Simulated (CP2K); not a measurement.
# GeH2ClF (SMILES [F][GeH2][Cl]) at B3LYP/6-31G(d) (spherical functions)

What is the vertical singlet–triplet gap of GeH2ClF at B3LYP/6-31G* (spherical functions)? 

The calculation is run with CP2K 2026.2.

8 further runs of the same task are left out: 8 set aside as unsound or not needed. Runs told in other sessions of the task aren't counted.

## 1. The molecule

GeH2ClF: 5 atoms, total charge 0, spin state singlet. As SMILES, `[F][GeH2][Cl]`. The shape is that of a PBE0-D4/def2-TZVP optimisation.

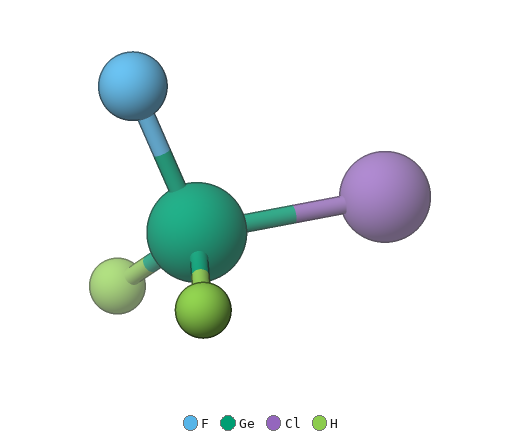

Viewed from a chosen angle; fluorine blue, germanium teal, chlorine purple, hydrogen green.

## 2. A single-point energy at B3LYP/6-31G(d) (spherical functions)

molecule.xyz reads:

```xyz
5

F     -0.242000    -0.508000     1.588600
Ge     0.139900    -0.089200    -0.045500
Cl    -1.390300     1.244900    -0.698900
H      0.067600    -1.375500    -0.867400
H      1.474700     0.654200    -0.018300
```

run.inp reads:

```
&GLOBAL
  PROJECT run
  RUN_TYPE ENERGY
  PRINT_LEVEL MEDIUM
&END GLOBAL

&FORCE_EVAL
  METHOD QUICKSTEP
  &DFT
    BASIS_SET_FILE_NAME ./6_31gs.basis
    POTENTIAL_FILE_NAME POTENTIAL
    CHARGE 0
    MULTIPLICITY 1
    ! Quickstep
    &QS
      METHOD GAPW
      EPS_DEFAULT 1.0E-10
    &END QS
    ! real-space grids
    &MGRID
      CUTOFF 280
      REL_CUTOFF 50
      NGRIDS 4
    &END MGRID
    ! no periodic images
    &POISSON
      PERIODIC NONE
      POISSON_SOLVER MULTIPOLE
    &END POISSON
    &SCF
      SCF_GUESS ATOMIC
      EPS_SCF 1.0E-07
      MAX_SCF 100
      ADDED_MOS 3
      &DIAGONALIZATION
        ALGORITHM STANDARD
      &END DIAGONALIZATION
      &MIXING
        METHOD DIRECT_P_MIXING
        ALPHA 0.4
      &END MIXING
    &END SCF
    &XC
      &XC_FUNCTIONAL
        &HYB_GGA_XC_B3LYP
        &END HYB_GGA_XC_B3LYP
      &END XC_FUNCTIONAL
      ! exact exchange
      &HF
        FRACTION 0.2
        &SCREENING
          EPS_SCHWARZ 1.0E-10
          SCREEN_ON_INITIAL_P F
        &END SCREENING
        &INTERACTION_POTENTIAL
          POTENTIAL_TYPE COULOMB
        &END INTERACTION_POTENTIAL
        &MEMORY
          MAX_MEMORY 1050
        &END MEMORY
      &END HF
    &END XC
    &PRINT
      &MOMENTS
        PERIODIC F
        REFERENCE COM
        MAX_MOMENT 1
      &END MOMENTS
      &MO ON
        ENERGIES T
        OCCUPATION_NUMBERS T
        NDIGITS 6
        &EACH
          QS_SCF 0
        &END EACH
        ADD_LAST NUMERIC
      &END MO
      &LOWDIN ON
      &END LOWDIN
      &HIRSHFELD OFF
      &END HIRSHFELD
      &MO_MOLDEN ON
        NDIGITS 8
      &END MO_MOLDEN
    &END PRINT
  &END DFT
  &SUBSYS
    ! box in angstrom
    &CELL
      ABC [angstrom] 9.9 9.6 9.5
      PERIODIC NONE
    &END CELL
    &TOPOLOGY
      COORD_FILE_NAME molecule.xyz
      COORD_FILE_FORMAT XYZ
      &CENTER_COORDINATES
      &END CENTER_COORDINATES
    &END TOPOLOGY
    &KIND F
      BASIS_SET 6-31Gs
      POTENTIAL ALL
      LEBEDEV_GRID 194
      RADIAL_GRID 100
    &END KIND
    &KIND Ge
      BASIS_SET 6-31Gs
      POTENTIAL ALL
      LEBEDEV_GRID 194
      RADIAL_GRID 100
    &END KIND
    &KIND Cl
      BASIS_SET 6-31Gs
      POTENTIAL ALL
      LEBEDEV_GRID 194
      RADIAL_GRID 100
    &END KIND
    &KIND H
      BASIS_SET 6-31Gs
      POTENTIAL ALL
      LEBEDEV_GRID 194
      RADIAL_GRID 100
    &END KIND
  &END SUBSYS
&END FORCE_EVAL
```

Command:

```
$ OMP_NUM_THREADS=1 cp2k.psmp -i run.inp > run.out 2>&1
```

The program printed, shortened:

```text
CP2K| version string:                                       CP2K version 2026.2
[...]
 GLOBAL| Method name                                                        CP2K
[...]
 GLOBAL| Run type                                                         ENERGY
[...]
 DFT| Spin restricted Kohn-Sham (RKS) calculation                            RKS
 DFT| Multiplicity                                                             1
[...]
 DFT| Charge                                                                   0
[...]
 FUNCTIONAL| HYB_GGA_XC_B3LYP:
[...]
 QS| Method:                                                                GAPW
[...]
 QS| Density cutoff [a.u.]:                                                140.0
[...]
 QS| Relative density cutoff [a.u.]:                                        25.0
[...]
                             - Atoms:                                          5
[...]
                             - Spherical basis functions:                     68
[...]
 Number of electrons:                                                         60
[...]
     1 P_Mix/Diag. 0.40E+00    6.6     0.72209721     -2638.2739322944 -2.64E+03
[...]
    14 DIIS/Diag.  0.10E-06    1.2     0.00000007     -2638.0646836957 -2.27E-12
  *** SCF run converged in    14 steps ***
[...]
  Overlap energy of the core charge distribution:               0.00001391671219
  Self energy of the core charge distribution:               -841.16207284452628
  Core Hamiltonian energy:                                  -1972.96654151146072
  Hartree energy:                                             189.49489248009860
  Exchange-correlation energy:                                -17.68079499835701
  Hartree-Fock Exchange energy:                               -23.15212058567589
[...]
                     Mulliken Population Analysis
 #  Atom  Element  Kind  Atomic population                           Net charge
       1     F        1          9.387898                             -0.387898
       2     Ge       2         31.559081                              0.440919
       3     Cl       3         17.160846                             -0.160846
       4     H        4          0.945594                              0.054406
       5     H        4          0.946581                              0.053419
 # Total charge                             60.000000                 -0.000000
[...]
  Dipole moment [Debye]
    X=  0.1849490E+01 Y= -0.7403224E+00 Z= -0.1303112E+01  Total=      2.3805019
 ENERGY| Total FORCE_EVAL ( QS ) energy [hartree]          -2638.064683695747135
[...]
```

It took 23 s on 1 thread of Arm Neoverse V2, shared host; peak memory 0.53 GiB.

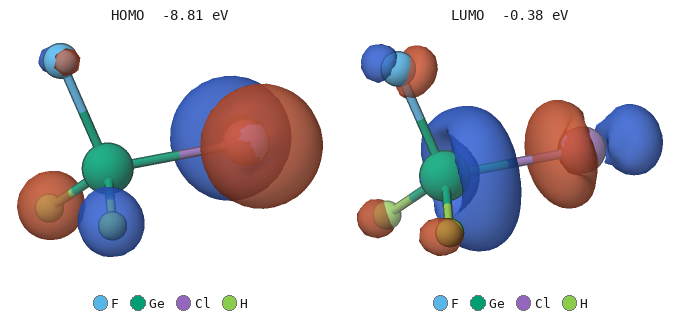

Frontier orbitals of this run, surfaces at ±0.2 Å^-3/2.

## 3. The triplet

Changes to run.inp since step 2:

```diff
@@ -1,7 +1 @@
-&GLOBAL
-  PROJECT run
-  RUN_TYPE ENERGY
-  PRINT_LEVEL MEDIUM
-&END GLOBAL
-
 &FORCE_EVAL
@@ -12,4 +6,4 @@
     CHARGE 0
-    MULTIPLICITY 1
-    ! Quickstep
+    MULTIPLICITY 3
+    UKS T
     &QS
@@ -18,3 +12,3 @@
     &END QS
-    ! real-space grids
+    # real-space grids
     &MGRID
@@ -24,3 +18,2 @@
     &END MGRID
-    ! no periodic images
     &POISSON
@@ -29,6 +22,7 @@
     &END POISSON
+    # SCF settings
     &SCF
       SCF_GUESS ATOMIC
-      EPS_SCF 1.0E-07
-      MAX_SCF 100
+      EPS_SCF 1.0E-06
+      MAX_SCF 60
       ADDED_MOS 3
@@ -47,3 +41,3 @@
       &END XC_FUNCTIONAL
-      ! exact exchange
+      # exact exchange
       &HF
@@ -62,2 +56,3 @@
     &END XC
+    # extra output
     &PRINT
@@ -81,9 +76,7 @@
       &END HIRSHFELD
-      &MO_MOLDEN ON
-        NDIGITS 8
-      &END MO_MOLDEN
     &END PRINT
   &END DFT
+  # atoms, cell and kinds
   &SUBSYS
-    ! box in angstrom
+    # box in angstrom
     &CELL
@@ -92,8 +85,10 @@
     &END CELL
-    &TOPOLOGY
-      COORD_FILE_NAME molecule.xyz
-      COORD_FILE_FORMAT XYZ
-      &CENTER_COORDINATES
-      &END CENTER_COORDINATES
-    &END TOPOLOGY
+    &COORD
+      SCALED T
+      F    0.47129293   0.45388542   0.62926316
+      Ge   0.50986869   0.49751042   0.45725263
+      Cl   0.35530303   0.63647917   0.38847368
+      H    0.50256566   0.36352083   0.37073684
+      H    0.64469697   0.57494792   0.46011579
+    &END COORD
     &KIND F
@@ -124 +119,7 @@
 &END FORCE_EVAL
+
+&GLOBAL
+  PROJECT run
+  RUN_TYPE ENERGY
+  PRINT_LEVEL MEDIUM
+&END GLOBAL
```

Command:

```
$ OMP_NUM_THREADS=1 cp2k.psmp -i run.inp -o run.out
```

The program printed, shortened:

```text
CP2K| version string:                                       CP2K version 2026.2
[...]
 GLOBAL| Method name                                                        CP2K
[...]
 GLOBAL| Run type                                                         ENERGY
[...]
 DFT| Spin unrestricted (spin-polarized) Kohn-Sham calculation               UKS
 DFT| Multiplicity                                                             3
[...]
 DFT| Charge                                                                   0
[...]
 FUNCTIONAL| HYB_GGA_XC_B3LYP:
[...]
 QS| Method:                                                                GAPW
[...]
 QS| Density cutoff [a.u.]:                                                140.0
[...]
 QS| Relative density cutoff [a.u.]:                                        25.0
[...]
                             - Atoms:                                          5
[...]
                             - Spherical basis functions:                     68
[...]
 Number of electrons:                                                         31
[...]
     1 P_Mix/Diag. 0.40E+00    7.5     0.54092014     -2638.3189744420 -2.64E+03
[...]
    31 DIIS/Diag.  0.16E-05    2.1     0.00000073     -2637.8118099948 -4.55E-12
  *** SCF run converged in    31 steps ***
[...]
  Overlap energy of the core charge distribution:               0.00001391670730
  Self energy of the core charge distribution:               -841.16207284452628
  Core Hamiltonian energy:                                  -1972.71557163434068
  Hartree energy:                                             189.47488037765700
  Exchange-correlation energy:                                -17.68159745922404
  Hartree-Fock Exchange energy:                               -23.13583690255836
[...]
  Ideal and single determinant S**2 :                    2.000000       2.006624
[...]
  Dipole moment [Debye]
    X=  0.6147441E+00 Y=  0.3220844E+00 Z= -0.1784745E+01  Total=      1.9149314
 ENERGY| Total FORCE_EVAL ( QS ) energy [hartree]          -2637.811809994780106
[...]
```

Run time: 72 s. Hardware: 1 thread of Arm Neoverse V2, shared host; peak memory 0.64 GiB.

## 4. What came out

At B3LYP/6-31G* (spherical functions):

```
                                        quantity           value
                           singlet: total energy  -2638.06468 Eh
                          singlet: dipole moment          2.38 D
                            singlet: HOMO energy        -8.81 eV
                            singlet: LUMO energy        -0.38 eV
                          singlet: HOMO–LUMO gap         8.42 eV
                           triplet: total energy  -2637.81181 Eh
                          triplet: dipole moment          1.91 D
     triplet: HOMO energy (highest over α and β)        -2.15 eV
                                   triplet: ⟨S²⟩           2.007
vertical energy of the triplet above the singlet        6.881 eV
```

What this shows: At this shape the triplet lies 6.88 eV (664 kJ/mol) above the singlet.
